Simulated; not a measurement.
## Run report: SiHCl₂OF, geometry relaxation

The run: geometry relaxation of SiHCl₂OF, SMILES O[Si](F)(Cl)Cl. Method and program: PBE/def2-SVP, RKS.

The geometry comes from this level: PBE0-D4/def2-TZVP.

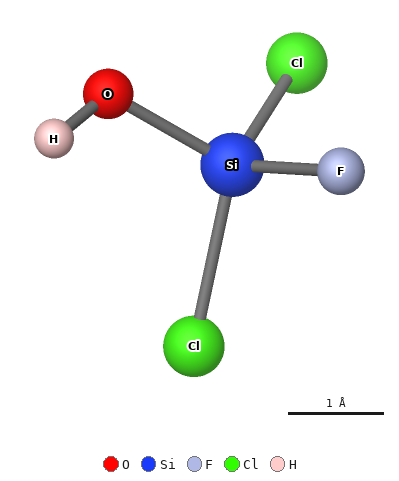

**Figure 1.** The input geometry (ball-and-stick view, seen at a tilt). Bond lengths as drawn: Cl–Si 2.01 to 2.03 Å, F–Si 1.58 Å, H–O 0.96 Å and O–Si 1.61 Å.

## Input file
```yaml
crystal:
  periodic: [false, false, false]
  atoms:
    - {symbol: O, position_ang: [-0.507700, 0.453700, 1.122500]}
    - {symbol: Si, position_ang: [0.219500, 0.013400, -0.247400]}
    - {symbol: F, position_ang: [1.583200, -0.726700, 0.044400]}
    - {symbol: Cl, position_ang: [-0.921300, -1.272900, -1.319600]}
    - {symbol: Cl, position_ang: [0.618000, 1.683900, -1.294500]}
    - {symbol: H, position_ang: [-0.949600, -0.215500, 1.648500]}
basis:
  gaussian: {orbitals: def2-SVP}
hamiltonian: {xc: pbe}
relax: {f_tol: 0.002}
output: {orbitals: {seedname: orbitals}}
```

Launched with:
```bash
dft run input.yaml --threads 1 --pin off --max-ram 3480MiB --events-out events.jsonl --progress --plain --runs-dir runs
```

## Output
```
The last accepted step is kept in runs//last_step.txt (removed where the run ends without a failure and the disk answers)
Functional definition: PBE
  name "PBE"
  parameter kappa = 0.804
  parameter beta = 0.06672455060314922
  exchange = pbe_x(kappa = kappa, mu = beta*pi^2/3)
  correlation = pbe_c(beta = beta)
935 factors; their error is unknown
mean field evaluation 1: about -37669.5017 eV, gradient 6.1e1 eV
mean field evaluation 2: about -37645.1623 eV, gradient 1.3e2 eV
mean field evaluation 4: about -37675.5413 eV, gradient 7.8e0 eV
mean field evaluation 8: about -37675.6397 eV, gradient 1.6e-1 eV
mean field evaluation 16: about -37675.5733 eV, gradient 5.8e-5 eV
mean field -37675.57334471 eV, -1384.5517829974 hartree, gradient 5.8e-5 eV, S^2 0.000000; 0 other end points of the search recorded, 0 dependent functions left out
the calculation of the forces begins
reference -37675.57337051 eV, -1384.5517839455 hartree; 33, 33 occupied and 54, 54 virtual orbitals, 935 factors
relax step   1: F+E_penalty+E_count = -37675.57334471 eV  Δ(F+E_penalty+E_count) = +0.000e0 eV  max|allowed force component| = 1.495e0 eV/Å  Δτ_max = 0.0000 Å  (25 SCF iters, accepted)
these checks for a lower state are left out or cut short: starts, cluster_reference, orbital_swaps, neighbouring_geometries, increment
935 factors; their error is unknown
mean field -37675.63673675 eV, -1384.5541126119 hartree, gradient 5.9e-5 eV, S^2 0.000000; 0 other end points of the search recorded, 0 dependent functions left out
the calculation of the forces begins
reference -37675.63676269 eV, -1384.5541135652 hartree; 33, 33 occupied and 54, 54 virtual orbitals, 935 factors
relax step   2: F+E_penalty+E_count = -37675.63673675 eV  Δ(F+E_penalty+E_count) = -6.339e-2 eV  max|allowed force component| = 7.881e-1 eV/Å  Δτ_max = 0.0366 Å  (25 SCF iters, accepted)
these checks for a lower state are left out or cut short: starts, cluster_reference, orbital_swaps, neighbouring_geometries, increment
935 factors; their error is unknown
mean field -37675.65395647 eV, -1384.5547454249 hartree, gradient 6.1e-5 eV, S^2 0.000000; 0 other end points of the search recorded, 0 dependent functions left out
the calculation of the forces begins
reference -37675.65398243 eV, -1384.5547463790 hartree; 33, 33 occupied and 54, 54 virtual orbitals, 935 factors
relax step   3: F+E_penalty+E_count = -37675.65395647 eV  Δ(F+E_penalty+E_count) = -1.722e-2 eV  max|allowed force component| = 2.019e-1 eV/Å  Δτ_max = 0.0204 Å  (24 SCF iters, accepted)
these checks for a lower state are left out or cut short: starts, cluster_reference, orbital_swaps, neighbouring_geometries, increment
935 factors; their error is unknown
mean field evaluation 32: about -37675.6554 eV, gradient 6.2e-5 eV
mean field -37675.65536317 eV, -1384.5547971200 hartree, gradient 6.2e-5 eV, S^2 0.000000; 0 other end points of the search recorded, 0 dependent functions left out
the calculation of the forces begins
reference -37675.65538913 eV, -1384.5547980741 hartree; 33, 33 occupied and 54, 54 virtual orbitals, 935 factors
relax step   4: F+E_penalty+E_count = -37675.65536317 eV  Δ(F+E_penalty+E_count) = -1.407e-3 eV  max|allowed force component| = 7.409e-2 eV/Å  Δτ_max = 0.0053 Å  (25 SCF iters, accepted)
these checks for a lower state are left out or cut short: starts, cluster_reference, orbital_swaps, neighbouring_geometries, increment
935 factors; their error is unknown
mean field -37675.65589788 eV, -1384.5548167702 hartree, gradient 6.2e-5 eV, S^2 0.000000; 0 other end points of the search recorded, 0 dependent functions left out
the calculation of the forces begins
reference -37675.65592382 eV, -1384.5548177238 hartree; 33, 33 occupied and 54, 54 virtual orbitals, 935 factors
relax step   5: F+E_penalty+E_count = -37675.65589788 eV  Δ(F+E_penalty+E_count) = -5.347e-4 eV  max|allowed force component| = 5.158e-2 eV/Å  Δτ_max = 0.0066 Å  (26 SCF iters, accepted)
these checks for a lower state are left out or cut short: starts, cluster_reference, orbital_swaps, neighbouring_geometries, increment
935 factors; their error is unknown
mean field -37675.65649165 eV, -1384.5548385911 hartree, gradient 6.3e-5 eV, S^2 0.000000; 0 other end points of the search recorded, 0 dependent functions left out
the calculation of the forces begins
reference -37675.65651757 eV, -1384.5548395435 hartree; 33, 33 occupied and 54, 54 virtual orbitals, 935 factors
relax step   6: F+E_penalty+E_count = -37675.65649165 eV  Δ(F+E_penalty+E_count) = -5.938e-4 eV  max|allowed force component| = 4.114e-2 eV/Å  Δτ_max = 0.0167 Å  (24 SCF iters, accepted)
these checks for a lower state are left out or cut short: starts, cluster_reference, orbital_swaps, neighbouring_geometries, increment
935 factors; their error is unknown
mean field -37675.65649457 eV, -1384.5548386983 hartree, gradient 4.7e-5 eV, S^2 0.000000; 0 other end points of the search recorded, 0 dependent functions left out
the calculation of the forces begins
reference -37675.65652049 eV, -1384.5548396507 hartree; 33, 33 occupied and 54, 54 virtual orbitals, 935 factors
relax step   7: F+E_penalty+E_count = -37675.65649457 eV  Δ(F+E_penalty+E_count) = -2.918e-6 eV  max|allowed force component| = 4.147e-2 eV/Å  Δτ_max = 0.0008 Å  (18 SCF iters, accepted)
these checks for a lower state are left out or cut short: starts, cluster_reference, orbital_swaps, neighbouring_geometries, increment
935 factors; their error is unknown
mean field -37675.65643171 eV, -1384.5548363882 hartree, gradient 6.4e-5 eV, S^2 0.000000; 0 other end points of the search recorded, 0 dependent functions left out
the calculation of the forces begins
reference -37675.65645762 eV, -1384.5548373403 hartree; 33, 33 occupied and 54, 54 virtual orbitals, 935 factors
relax step   8: F+E_penalty+E_count = -37675.65643171 eV  Δ(F+E_penalty+E_count) = +6.286e-5 eV  max|allowed force component| = 2.899e-2 eV/Å  Δτ_max = 0.0068 Å  (25 SCF iters, rejected (line search))
these checks for a lower state are left out or cut short: starts, cluster_reference, orbital_swaps, neighbouring_geometries, increment
935 factors; their error is unknown
mean field -37675.65658042 eV, -1384.5548418534 hartree, gradient 6.4e-5 eV, S^2 0.000000; 0 other end points of the search recorded, 0 dependent functions left out
the calculation of the forces begins
reference -37675.65660633 eV, -1384.5548428055 hartree; 33, 33 occupied and 54, 54 virtual orbitals, 935 factors
relax step   9: F+E_penalty+E_count = -37675.65658042 eV  Δ(F+E_penalty+E_count) = -8.585e-5 eV  max|allowed force component| = 3.247e-3 eV/Å  Δτ_max = 0.0033 Å  (25 SCF iters, accepted)
these checks for a lower state are left out or cut short: starts, cluster_reference, orbital_swaps, neighbouring_geometries, increment
935 factors; their error is unknown
mean field -37675.65658466 eV, -1384.5548420089 hartree, gradient 1.8e-5 eV, S^2 0.000000; 0 other end points of the search recorded, 0 dependent functions left out
the calculation of the forces begins
reference -37675.65661056 eV, -1384.5548429610 hartree; 33, 33 occupied and 54, 54 virtual orbitals, 935 factors
relax step  10: F+E_penalty+E_count = -37675.65658466 eV  Δ(F+E_penalty+E_count) = -4.233e-6 eV  max|allowed force component| = 1.055e-3 eV/Å  Δτ_max = 0.0028 Å  (22 SCF iters, accepted)
these checks for a lower state are left out or cut short: starts, cluster_reference, orbital_swaps, neighbouring_geometries, increment
935 factors; their error is unknown
mean field evaluation 64: about -37675.6565 eV, gradient 1.8e-1 eV
mean field -37675.65658585 eV, -1384.5548420527 hartree, gradient 1.7e-5 eV, S^2 0.000000; 0 other end points of the search recorded, 0 dependent functions left out
the calculation of the forces begins
reference -37675.65661175 eV, -1384.5548430047 hartree; 33, 33 occupied and 54, 54 virtual orbitals, 935 factors
relax step  11: F+E_penalty+E_count = -37675.65658585 eV  Δ(F+E_penalty+E_count) = -1.191e-6 eV  max|allowed force component| = 1.129e-3 eV/Å  Δτ_max = 0.0029 Å  (22 SCF iters, accepted)
```

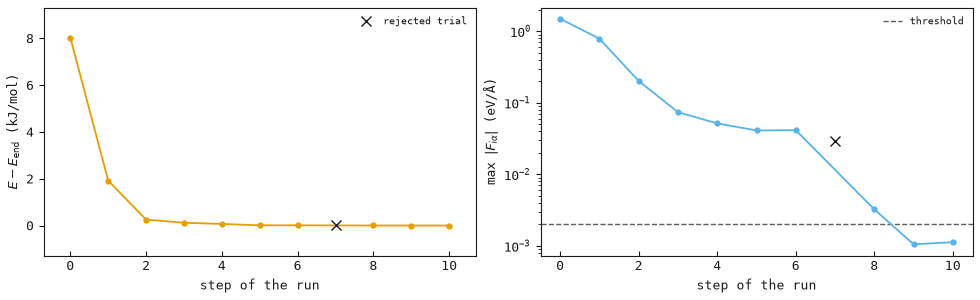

**Figure 2.** Progress of the relaxation, step by step (the first geometry is step 0 here and step 1 in the log).

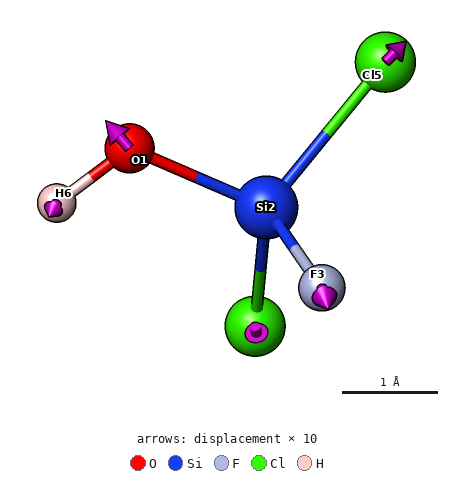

**Figure 3.** The starting structure with the displacements as pink arrows, magnified 10 times (ball-and-stick view, seen at a tilt). The two geometries are laid on each other by the best rigid fit. Over 10 geometry steps the energy falls by 8.03 kJ/mol. Largest force component: 1.5 eV/Å at the start, 0.0011 eV/Å at the end. The line search rejected the trial step at point 7 (counted from 0) and went back. The atom that moves furthest after the best rigid fit is O1 (0.040 Å). Largest moves by element: O 0.040 Å, F 0.038 Å, Cl 0.034 Å, H 0.024 Å, Si 0.008 Å. Among the contacts that change: Si2–F3 1.579 → 1.623 Å, O1–Si2 1.612 → 1.648 Å, Si2–Cl4 2.026 → 2.056 Å, Si2–Cl5 2.011 → 2.040 Å. Among the angles that change: Si2–O1–H6 118.9° → 116.1°. (Atoms are counted from 1 in the order of the input.)

```
935 factors; their error is unknown
mean field -37675.65658585 eV, -1384.5548420527 hartree, gradient 1.7e-5 eV, S^2 0.000000; 1 other end points of the search recorded, 0 dependent functions left out
the calculation of the forces begins
reference -37675.65661175 eV, -1384.5548430047 hartree; 33, 33 occupied and 54, 54 virtual orbitals, 935 factors
Total energy: -37675.65661175 eV, -1384.5548430047 hartree
Atom 0 at    -0.530506     0.479996     1.142009 Å, force     0.000406     0.000096    -0.000021 eV/Å
Atom 1 at     0.215029     0.016721    -0.252688 Å, force    -0.000720     0.000182    -0.001129 eV/Å
Atom 2 at     1.612212    -0.748383     0.057161 Å, force     0.000493    -0.000142     0.000520 eV/Å
Atom 3 at    -0.938400    -1.290277    -1.342729 Å, force    -0.000041    -0.000017     0.000167 eV/Å
Atom 4 at     0.625384     1.709741    -1.314309 Å, force     0.000109     0.000142     0.000102 eV/Å
Atom 5 at    -0.941621    -0.231899     1.664457 Å, force    -0.000247    -0.000261     0.000360 eV/Å
Dipole moment:    -0.242842    -0.159791     0.242345 e Å
```

## Trajectory as extended XYZ (Å, eV, eV/Å), 11 frames, from step=1 to step=11
```
6
Properties=species:S:1:pos:R:3:forces:R:3 step=1 energy=-37675.57334
O    -0.5077    0.4537    1.1225   -0.2542   0.8396   0.6867
Si    0.2195    0.0134   -0.2474   -0.6594   0.2918  -0.6392
F     1.5832   -0.7267    0.0444    1.4948  -0.8074   0.3120
Cl   -0.9213   -1.2729   -1.3196   -0.3916  -0.4347  -0.3771
Cl    0.6180    1.6839   -1.2945    0.1288   0.5859  -0.3613
H    -0.9496   -0.2155    1.6485   -0.3183  -0.4752   0.3789
6
Properties=species:S:1:pos:R:3:forces:R:3 step=2 energy=-37675.63674
O    -0.5113    0.4596    1.1351   -0.2125   0.3644   0.4421
Si    0.2223    0.0111   -0.2463   -0.5378   0.2349  -0.7524
F     1.6026   -0.7362    0.0492    0.7881  -0.4312   0.1456
Cl   -0.9383   -1.2962   -1.3421    0.0607   0.0667   0.0481
Cl    0.6253    1.7125   -1.3097   -0.0241  -0.0790   0.0460
H    -0.9585   -0.2150    1.6678   -0.0744  -0.1557   0.0706
6
Properties=species:S:1:pos:R:3:forces:R:3 step=3 energy=-37675.65396
O    -0.5174    0.4659    1.1435   -0.0603   0.1200   0.1452
Si    0.2215    0.0118   -0.2498   -0.1261  -0.0043  -0.2019
F     1.6201   -0.7461    0.0454    0.1309  -0.0711   0.0341
Cl   -0.9358   -1.2913   -1.3473    0.0326   0.0277   0.0386
Cl    0.6201    1.7095   -1.3133   -0.0004  -0.0256   0.0311
H    -0.9664   -0.2139    1.6754    0.0232  -0.0466  -0.0470
6
Properties=species:S:1:pos:R:3:forces:R:3 step=4 energy=-37675.65536
O    -0.5202    0.4698    1.1431   -0.0122   0.0741   0.0453
Si    0.2188    0.0122   -0.2538    0.0044  -0.0399  -0.0051
F     1.6218   -0.7476    0.0442   -0.0167   0.0042   0.0030
Cl   -0.9363   -1.2947   -1.3433    0.0061   0.0092   0.0030
Cl    0.6223    1.7115   -1.3089   -0.0028  -0.0046  -0.0042
H    -0.9643   -0.2155    1.6726    0.0212  -0.0429  -0.0419
6
Properties=species:S:1:pos:R:3:forces:R:3 step=5 energy=-37675.65590
O    -0.5218    0.4725    1.1444    0.0044   0.0516   0.0072
Si    0.2182    0.0136   -0.2536    0.0297  -0.0381   0.0382
F     1.6205   -0.7486    0.0471   -0.0439   0.0242  -0.0048
Cl   -0.9363   -1.2926   -1.3422   -0.0077  -0.0062  -0.0069
Cl    0.6220    1.7107   -1.3112    0.0019   0.0032  -0.0039
H    -0.9605   -0.2198    1.6694    0.0156  -0.0346  -0.0298
6
Properties=species:S:1:pos:R:3:forces:R:3 step=6 energy=-37675.65649
O    -0.5252    0.4790    1.1446   -0.0046  -0.0162  -0.0095
Si    0.2158    0.0151   -0.2530    0.0411   0.0039   0.0409
F     1.6167   -0.7467    0.0541   -0.0401   0.0090  -0.0110
Cl   -0.9397   -1.2913   -1.3401   -0.0034  -0.0079  -0.0028
Cl    0.6243    1.7093   -1.3128    0.0000   0.0065  -0.0110
H    -0.9497   -0.2295    1.6612    0.0070   0.0046  -0.0067
6
Properties=species:S:1:pos:R:3:forces:R:3 step=7 energy=-37675.65650
O    -0.5256    0.4790    1.1443   -0.0014  -0.0110  -0.0134
Si    0.2156    0.0151   -0.2531    0.0411   0.0039   0.0415
F     1.6165   -0.7468    0.0545   -0.0401   0.0091  -0.0112
Cl   -0.9397   -1.2912   -1.3405   -0.0034  -0.0081  -0.0030
Cl    0.6243    1.7093   -1.3128   -0.0001   0.0063  -0.0107
H    -0.9491   -0.2295    1.6615    0.0039  -0.0004  -0.0032
6
Properties=species:S:1:pos:R:3:forces:R:3 step=8 energy=-37675.65643 accepted=F
O    -0.5281    0.4795    1.1447    0.0071   0.0093  -0.0104
Si    0.2165    0.0200   -0.2522   -0.0068  -0.0290   0.0154
F     1.6116   -0.7499    0.0559    0.0090   0.0205  -0.0010
Cl   -0.9379   -1.2905   -1.3364   -0.0119   0.0009  -0.0147
Cl    0.6257    1.7115   -1.3169    0.0002  -0.0071   0.0121
H    -0.9457   -0.2348    1.6589    0.0024   0.0053  -0.0015
6
Properties=species:S:1:pos:R:3:forces:R:3 step=9 energy=-37675.65658
O    -0.5274    0.4793    1.1439    0.0006   0.0021  -0.0032
Si    0.2161    0.0167   -0.2522    0.0024  -0.0010   0.0032
F     1.6142   -0.7477    0.0554   -0.0027   0.0009  -0.0008
Cl   -0.9390   -1.2904   -1.3402   -0.0008  -0.0014  -0.0004
Cl    0.6248    1.7096   -1.3144    0.0008   0.0019  -0.0007
H    -0.9465   -0.2315    1.6614   -0.0004  -0.0024   0.0020
6
Properties=species:S:1:pos:R:3:forces:R:3 step=10 energy=-37675.65658
O    -0.5290    0.4796    1.1429    0.0006   0.0011  -0.0010
Si    0.2156    0.0167   -0.2524   -0.0001   0.0007  -0.0003
F     1.6132   -0.7480    0.0563   -0.0001  -0.0002   0.0002
Cl   -0.9388   -1.2904   -1.3413    0.0001  -0.0002  -0.0003
Cl    0.6252    1.7098   -1.3144   -0.0001  -0.0004   0.0004
H    -0.9440   -0.2318    1.6629   -0.0003  -0.0010   0.0010
6
Properties=species:S:1:pos:R:3:forces:R:3 step=11 energy=-37675.65659
O    -0.5305    0.4800    1.1420    0.0004   0.0001   0.0000
Si    0.2150    0.0167   -0.2527   -0.0007   0.0002  -0.0011
F     1.6122   -0.7484    0.0572    0.0005  -0.0001   0.0005
Cl   -0.9384   -1.2903   -1.3427    0.0000   0.0000   0.0002
Cl    0.6254    1.7097   -1.3143    0.0001   0.0001   0.0001
H    -0.9416   -0.2319    1.6645   -0.0002  -0.0003   0.0004
```

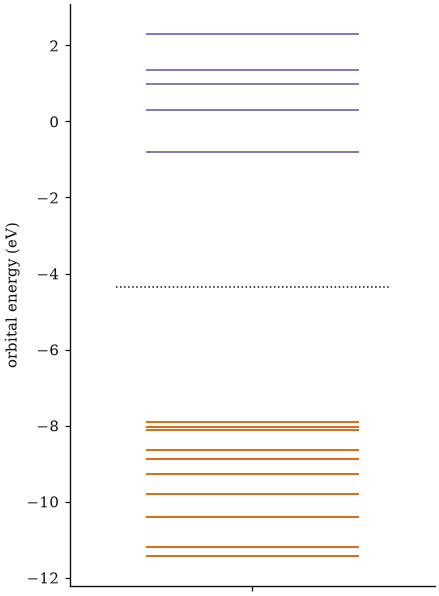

**Figure 4.** Orbital energies near the frontier; the dotted line parts filled from empty levels, and levels within 0.02 eV of each other stand side by side. Highest filled −7.92 eV, lowest empty −0.79 eV, 7.13 eV apart.

## Summary

| quantity | value |
| --- | --- |
| outcome | converged |
| total energy | −1384.554843 hartree |
| basis functions | 87 |
| largest force | 0.001 eV/Å |
| SCF solution under orbital rotations | stable |
| HOMO | −7.92 eV |
| LUMO | −0.79 eV |
| dipole moment | 1.82 D |
| hardware | 1 thread of Arm Neoverse V2, 24 GiB of memory available, shared host |
| wall time | 29 s |
| peak memory | 0.14 GiB |
